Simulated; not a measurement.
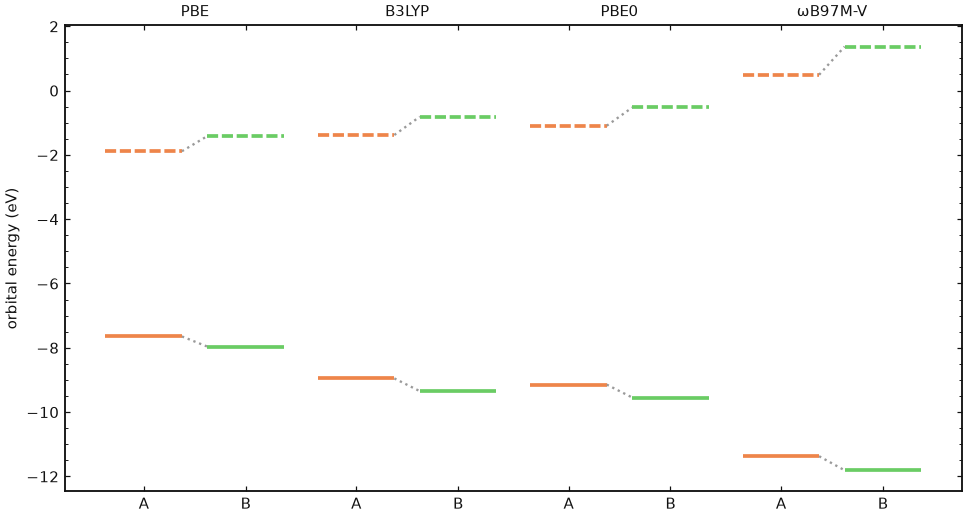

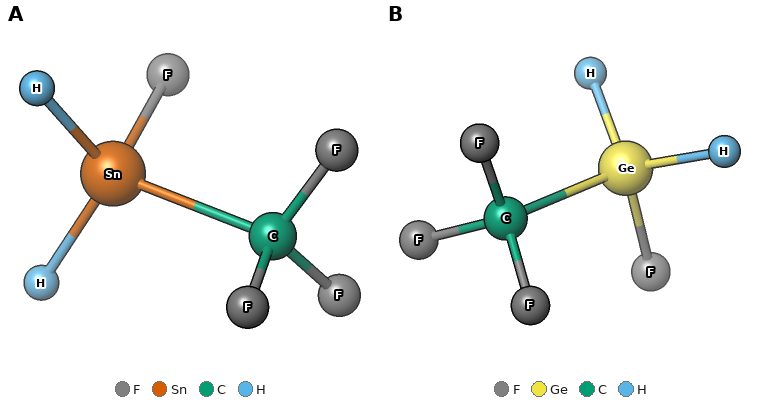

One change: A, CH₂F₄Sn (SMILES [F][SnH2][C](F)(F)F), becomes B, CH₂F₄Ge (SMILES [F][GeH2][C](F)(F)F). SnH₂F (bound through Sn) on C is replaced by GeH₂F (bound through Ge). HOMO (solid) and LUMO (dashed) computed in def2-TZVPP at PBE0-D4/def2-TZVP geometries, both minima by their frequencies, gas phase. Empty levels above zero depend strongly on the basis.

> What does the change do to HOMO and LUMO?

PBE: the HOMO falls by 0.32 eV, the LUMO rises by 0.47 eV, and the separation goes from 5.76 to 6.55 eV. B3LYP: the HOMO falls by 0.40 eV, the LUMO rises by 0.57 eV, and the separation goes from 7.57 to 8.54 eV. PBE0: the HOMO falls by 0.40 eV, the LUMO rises by 0.57 eV, and the separation goes from 8.05 to 9.02 eV. ωB97M-V: the HOMO falls by 0.44 eV, the LUMO rises by 0.88 eV, and the separation goes from 11.87 to 13.18 eV.

> Do the functionals agree on the effect?

They agree on the direction for both levels; the HOMO shift lies between −0.44 and −0.32 eV and the LUMO shift between 0.47 and 0.88 eV, while the separations themselves differ by up to 6.6 eV between functionals.

Known limits of this run: core potentials past krypton; spin-orbit coupling is left out, and with Sn it can shift these values.
